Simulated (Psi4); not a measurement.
# Run report: C$_{2}$H$_{5}$N, excited-state calculation

- system: C$_{2}$H$_{5}$N (aziridine)
- method: TDA (CAM-B3LYP)/def2-TZVP, RKS (Psi4 1.11)

The geometry comes from this level: PBE0-D4/def2-TZVP.

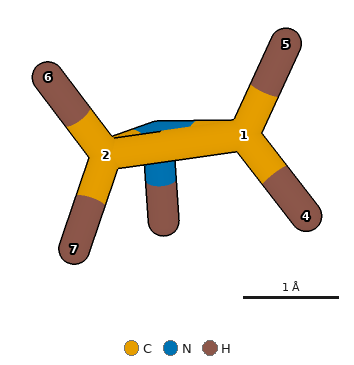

The structure (stick view, seen at a tilt; atoms are numbered from 1 in the order of the input).

**Summary**

```csv
quantity,value
outcome,converged
total energy,−133.901117 hartree
basis functions,123
HOMO,−8.64 eV
LUMO,2.02 eV
dipole moment,1.75 D
lowest excitation,6.92 eV
hardware,"1 thread of Intel Xeon @ 2.70GHz, 189 GiB of memory available, shared host"
wall time,70 s
peak memory,1 GiB
```

**Input (c2h5n.py)**
```python
import psi4

psi4.set_memory('1600 MB')
psi4.set_num_threads(1)
psi4.core.set_output_file('run.log', False)

molecule = psi4.geometry("""
0 1
C     -0.441950     0.372860    -0.526630
C      0.701820     0.041300     0.342680
N     -0.646410    -0.379240     0.705850
H     -0.523890    -0.146250    -1.476300
H     -0.850360     1.377350    -0.521460
H      1.130680     0.803020     0.984310
H      1.406100    -0.705720    -0.009460
H     -0.775990    -1.363310     0.501020
symmetry c1
""")

psi4.set_options({
    'basis': 'def2-TZVP',
    'puream': True,
    'scf_type': 'pk',
    'dft_radial_points': 99,
    'dft_spherical_points': 590,
    'save_jk': True,
})

from psi4.driver.procrouting.response.scf_response import tdscf_excitations
e_tot, wfn = psi4.energy("cam-b3lyp", molecule=molecule, return_wfn=True)
states = tdscf_excitations(wfn, states=1, tda=True)
for k, s in enumerate(states, 1):
    print(f"root {k}: {s['EXCITATION ENERGY'] * 27.211386:.4f} eV  f = {s['OSCILLATOR STRENGTH (LEN)']:.4f}  {s['SYMMETRY']}")
print('E =', round(e_tot, 9))
```

Command:
```bash
python c2h5n.py
```

**Log**
```
=> Loading Basis Set <=

    Name: DEF2-TZVP
    Role: ORBITAL
    Keyword: BASIS

         ---------------------------------------------------------
                                   SCF
                              RKS Reference
                        1 Threads,   1525 MiB Core
         ---------------------------------------------------------

  ==> Geometry <==

    Molecular point group: c1
    Full point group: C1

    Geometry (in Angstrom), charge = 0, multiplicity = 1:

       Center              X                  Y                   Z               Mass
    ------------   -----------------  -----------------  -----------------  -----------------
         C           -0.313152622386     0.381590709968    -0.692762217186    12.000000000000
         C            0.830617377614     0.050030709968     0.176547782814    12.000000000000
         N           -0.517612622386    -0.370509290032     0.539717782814    14.003074004430
         H           -0.395092622386    -0.137519290032    -1.642432217186     1.007825032230
         H           -0.721562622386     1.386080709968    -0.687592217186     1.007825032230
         H            1.259477377614     0.811750709968     0.818177782814     1.007825032230
         H            1.534897377614    -0.696989290032    -0.175592217186     1.007825032230
         H           -0.647192622386    -1.354579290032     0.334887782814     1.007825032230

  Running in c1 symmetry.

  Rotational constants: A =      0.77612  B =      0.71500  C =      0.45512 [cm^-1]
  Rotational constants: A =  23267.47811  B =  21435.12506  C =  13644.12993 [MHz]
  Nuclear repulsion =   76.577779518895539

  Charge       = 0
  Multiplicity = 1
  Electrons    = 24
  Nalpha       = 12
  Nbeta        = 12

  ==> Algorithm <==

  SCF Algorithm Type is PK.
  DIIS enabled.
  MOM disabled.
  Fractional occupation disabled.
  Guess Type is SAD.
  Energy threshold   = 1.00e-06
  Density threshold  = 1.00e-06
  Integral threshold = 1.00e-12

  ==> Primary Basis <==

  Basis Set: DEF2-TZVP
    Blend: DEF2-TZVP
    Number of shells: 53
    Number of basis functions: 123
    Number of Cartesian functions: 138
    Spherical Harmonics?: true
    Max angular momentum: 3

  ==> DFT Potential <==

   => LibXC <=

    Version 7.1.2

   => Composite Functional: CAM-B3LYP <=

    CAM-B3LYP Hyb-GGA Exchange-Correlation Functional

    Deriv               =              1
    GGA                 =           TRUE
    Meta                =          FALSE

    Exchange Hybrid     =           TRUE
    MP2 Hybrid          =          FALSE

   => Exchange Functionals <=

    0.3500         Becke 88 [omega = 0.3300]
    0.4600   Short-range recipe for B88 functional - erf [omega = 0.3300]

   => Exact (HF) Exchange <=

    0.4600            HF,LR [omega = 0.3300]
    0.1900               HF

   => Correlation Functionals <=

    0.1900   Vosko, Wilk & Nusair (VWN5)
    0.8100   Lee, Yang & Parr

   => LibXC Density Thresholds  <==

    XC_HYB_GGA_XC_CAM_B3LYP:  1.00E-14

   => Molecular Quadrature <=

    Radial Scheme          =       TREUTLER
    Pruning Scheme         =           NONE
    Nuclear Scheme         =       TREUTLER

    Blocking Scheme        =         OCTREE
    BS radius alpha        =              1
    Pruning alpha          =              1
    Radial Points          =             99
    Spherical Points       =            590
    Total Points           =         443441
    Total Blocks           =           3145
    Max Points             =            256
    Max Functions          =            122
    Weights Tolerance      =       1.00E-15

  ==> Integral Setup <==

  Using in-core PK algorithm.
   Calculation information:
      Number of atoms:                   8
      Number of AO shells:              53
      Number of primitives:             90
      Number of atomic orbitals:       138
      Number of basis functions:       123

      Integral cutoff                 1.00e-12
      Number of threads:                 1

  Performing in-core PK
  Using 87245253 doubles for integral storage.
  We computed 1016814 shell quartets total.
  Whereas there are 1024596 unique shell quartets.

  Computing range-separated integrals for PK
  We computed 1016814 wK shell quartets total.
  Whereas there are 1024596 wK unique shell quartets.

  ==> DiskJK: Disk-Based J/K Matrices <==

    J tasked:                  Yes
    K tasked:                  Yes
    wK tasked:                 Yes
    Omega:               3.300E-01
    Memory [MiB]:             1029
    Schwarz Cutoff:          1E-12

  Cached 7.7% of DFT collocation blocks in 0.107 [GiB].

  Minimum eigenvalue in the overlap matrix is 3.3310350554E-04.
  Reciprocal condition number of the overlap matrix is 3.9655692279E-05.
    Using symmetric orthogonalization.

  ==> Pre-Iterations <==

  SCF Guess: Superposition of Atomic Densities via on-the-fly atomic UHF (no occupation information).

   -------------------------
    Irrep   Nso     Nmo
   -------------------------
     A        123     123
   -------------------------
    Total     123     123
   -------------------------

  ==> Iterations <==

                        Total Energy        Delta E     RMS |[F,P]|

   @RKS iter SAD:  -133.54603904707795   -1.33546e+02   0.00000e+00
   @RKS iter   1:  -133.67519739673253   -1.29158e-01   5.61489e-03 ADIIS/DIIS
   @RKS iter   2:  -133.66262444201524    1.25730e-02   5.88019e-03 ADIIS/DIIS
   @RKS iter   3:  -133.89915354106941   -2.36529e-01   5.64193e-04 ADIIS/DIIS
   @RKS iter   4:  -133.90061557115348   -1.46203e-03   2.81984e-04 ADIIS/DIIS
   @RKS iter   5:  -133.90110710027670   -4.91529e-04   3.68041e-05 DIIS
   @RKS iter   6:  -133.90111702075211   -9.92048e-06   3.48671e-06 DIIS
   @RKS iter   7:  -133.90111721566237   -1.94910e-07   4.70611e-07 DIIS
  Energy and wave function converged.

  ==> Post-Iterations <==

   Electrons on quadrature grid:
      Ntotal   =   23.9999982065 ; deviation = -1.793e-06

    Orbital Energies [Eh]
    ---------------------

    Doubly Occupied:

       1A    -14.383205     2A    -10.270690     3A    -10.270382
       4A     -1.043759     5A     -0.736422     6A     -0.693672
       7A     -0.595403     8A     -0.541512     9A     -0.441061
      10A     -0.413276    11A     -0.402202    12A     -0.317639

    Virtual:

      13A      0.074266    14A      0.105750    15A      0.119505
      16A      0.130530    17A      0.164499    18A      0.187210
      19A      0.192355    20A      0.223334    21A      0.249289
      22A      0.290603    23A      0.333252    24A      0.341545
      25A      0.370509    26A      0.389223    27A      0.420074
      28A      0.444772    29A      0.461093    30A      0.485844
      31A      0.493024    32A      0.507218    33A      0.537316
      34A      0.570549    35A      0.582700    36A      0.639021
      37A      0.665011    38A      0.783798    39A      0.885326
      40A      0.947962    41A      0.955166    42A      0.992122
      43A      1.069992    44A      1.089543    45A      1.120292
      46A      1.146267    47A      1.209032    48A      1.260890
      49A      1.353897    50A      1.375673    51A      1.440958
      52A      1.484460    53A      1.508008    54A      1.577937
      55A      1.661378    56A      1.694035    57A      1.723717
      58A      1.745031    59A      1.824055    60A      1.885105
      61A      1.907008    62A      1.921820    63A      1.971029
      64A      1.996218    65A      2.046642    66A      2.096864
      67A      2.114091    68A      2.231416    69A      2.298034
      70A      2.346726    71A      2.409886    72A      2.484666
      73A      2.514765    74A      2.612401    75A      2.631481
      76A      2.631973    77A      2.659043    78A      2.664237
      79A      2.693013    80A      2.702261    81A      2.727643
      82A      2.851427    83A      2.884717    84A      3.048073
      85A      3.054813    86A      3.137734    87A      3.142475
      88A      3.211975    89A      3.219855    90A      3.283849
      91A      3.291872    92A      3.389000    93A      3.425565
      94A      3.483272    95A      3.647597    96A      3.654409
      97A      3.715552    98A      3.757826    99A      3.827463
     100A      3.941926   101A      4.015674   102A      4.135494
     103A      4.181340   104A      4.181571   105A      4.381294
     106A      4.399144   107A      4.545099   108A      4.687625
     109A      4.744538   110A      4.751734   111A      4.780598
     112A      4.916872   113A      5.047129   114A      5.051210
     115A      5.184211   116A      5.225130   117A      5.335716
     118A      5.364527   119A      5.634776   120A      5.865340
     121A     22.348318   122A     22.437044   123A     31.976341

    Final Occupation by Irrep:
              A
    DOCC [    12 ]
    NA   [    12 ]
    NB   [    12 ]

  @RKS Final Energy:  -133.90111721566237

   => Energetics <=

    Nuclear Repulsion Energy =             76.5777795188955395
    One-Electron Energy =                -331.1047438711335644
    Two-Electron Energy =                 134.7707373808454179
    DFT Exchange-Correlation Energy =     -14.1448902442697761
    Empirical Dispersion Energy =           0.0000000000000000
    VV10 Nonlocal Energy =                  0.0000000000000000
    Total Energy =                       -133.9011172156623957

Computation Completed

Properties will be evaluated at   0.000000,   0.000000,   0.000000 [a0]

Properties computed using the SCF density matrix

 Multipole Moments:

 ------------------------------------------------------------------------------------
     Multipole            Electronic (a.u.)      Nuclear  (a.u.)        Total (a.u.)
 ------------------------------------------------------------------------------------

 L = 1.  Multiply by 2.5417464519 to convert [e a0] to [Debye]
 Dipole X            :         -0.6271122            0.9675909            0.3404788
 Dipole Y            :         -0.2593171            0.0092730           -0.2500442
 Dipole Z            :          0.7262031           -1.2695430           -0.5433399
 Magnitude           :                                                    0.6882340

 ------------------------------------------------------------------------------------

	total time  =         36 seconds =       0.60 minutes

******************************************************************************************
**********                               WARNING                                **********
**********       The names of excited state variables changed between 1.5       **********
**********     and 1.6. For a quick solution, remove the symmetry specifier     **********
**********   from the variable name. For full details, see 'Notes on Psivars'   **********
**********                        in the documentation.                         **********
******************************************************************************************

         ---------------------------------------------------------
                         TDSCF excitation energies
         ---------------------------------------------------------

  ==> Options <==

     Residual threshold  : 1.0000e-04
     Initial guess       : denominators
     Reference           : RHF
     Solver type         : TDA (Davidson)

  ==> Requested Excitations <==

      1 singlet states with A symmetry

  ==> Seeking the lowest 1 singlet states with A symmetry

                         Generalized Davidson Solver

  ==> Options <==

    Max number of iterations        = 60
    Eigenvector tolerance           = 1.0000e-04
    Max number of expansion vectors = 200

  => Iterations <=
                           Max[D[value]]     Max[|R|]   # vectors
  DavidsonSolver iter   1:   2.57818e-01  5.15730e-02      4
  DavidsonSolver iter   2:   3.11175e-03  1.83402e-02      5
  DavidsonSolver iter   3:   3.43617e-04  5.14695e-03      6
  DavidsonSolver iter   4:   1.81165e-05  1.21149e-03      7
  DavidsonSolver iter   5:   1.92252e-06  5.41549e-04      8
  DavidsonSolver iter   6:   2.93040e-07  1.32721e-04      9
  DavidsonSolver iter   7:   2.04685e-08  3.47644e-05     10      Converged

******************************************************************************************
**********                               WARNING                                **********
**********  Length-gauge rotatory strengths are **NOT** gauge-origin invariant  **********
******************************************************************************************

                                    Excitation Energy         Total Energy        Oscillator Strength             Rotatory Strength
     #   Sym: GS->ES (Trans)        au              eV              au          au (length)    au (velocity)    au (length)    au (velocity)
    ---- -------------------- --------------- --------------- --------------- --------------- --------------- --------------- ---------------
     1        A->A (1 A)       0.25434         6.92101        -133.64677       0.0036          0.0034          0.0000          0.0000

Contributing excitations
Only contributions with abs(coeff) > 1.00e-01 will be printed:

Excited State    1 (1 A):   0.25434 au   179.14 nm f = 0.0036
  Sums of squares: Xssq =  1.000000e+00
     12a  ->  13a     0.978998 (95.844%)
     12a  ->  14a    -0.153274 ( 2.349%)

******************************************************************************************
**********                               WARNING                                **********
**********       The names of excited state variables changed between 1.5       **********
**********     and 1.6. For a quick solution, remove the symmetry specifier     **********
**********   from the variable name. For full details, see 'Notes on Psivars'   **********
**********                        in the documentation.                         **********
******************************************************************************************
```

**Standard output**
```
root 1: 6.9210 eV  f = 0.0036  A
E = -133.901117216
```

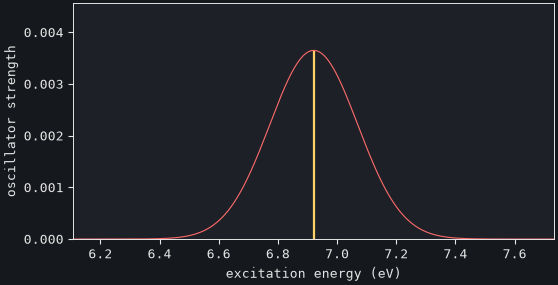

Computed excitations as sticks (degenerate states added up, dark ones marked on the axis), with a Gaussian envelope of 0.35 eV full width at half maximum, scaled to the tallest. Of the 1 states the lowest lies at 6.92 eV (f = 0.004); the strongest line is at 6.92 eV, or 179 nm (f = 0.004).

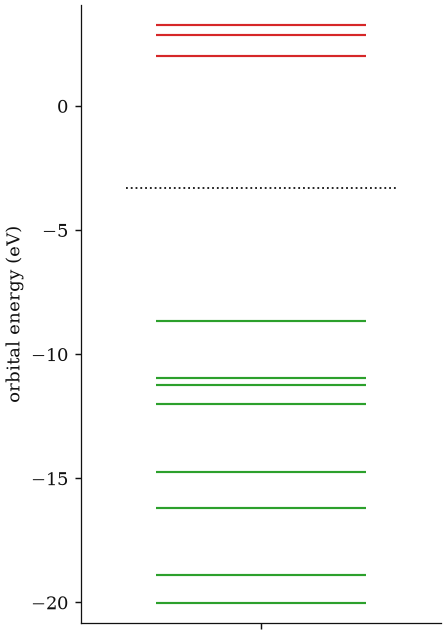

Orbital energies near the frontier; the dotted line parts filled from empty levels, and levels within 0.02 eV of each other stand side by side. Highest filled −8.64 eV, lowest empty 2.02 eV, 10.66 eV apart.
